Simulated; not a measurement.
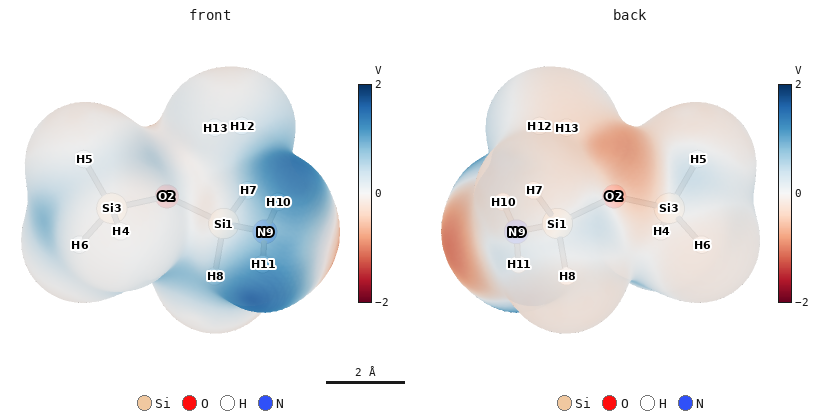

Figure. H$_{7}$NOSi$_{2}$···H$_{2}$. The molecular electrostatic potential painted on the density surface at 0.001 e/bohr³, seen from the front and from behind; red is negative and blue positive.

Not at a stationary point (largest force 1.5 eV/Å).

Theory: RKS B3LYP-D4/6-31G*.

```xyz
13

Si   -0.1548   -0.0491    0.1006
O    -0.3339   -0.2432    1.7526
Si   -1.4809   -0.2304    2.9370
H    -2.6707   -1.0405    2.5481
H    -0.8899   -0.8105    4.1694
H    -1.9440    1.1541    3.2291
H     1.2948    0.1052   -0.1301
H    -0.9007    1.1673   -0.3226
N    -0.7887   -1.3167   -0.8750
H    -0.4493   -2.2679   -0.8140
H    -1.7580   -1.2875   -1.1648
H     1.3815   -2.1051    0.8424
H     1.0775   -1.9266    1.4559
```

**Where is the surface potential most negative and most positive?**

The most negative region (about −1.0 V) lies over N9, the most positive (about +1.5 V) over H10 and H11. N9 is a likely acceptor of a hydrogen bond.

Cost: the B3LYP-D4/6-31G* relaxation behind this (13 atoms in its input) took 37 s on 2 threads of Arm Neoverse V2, with a peak memory of 0.18 GiB. The host was shared, and the program was a development build.
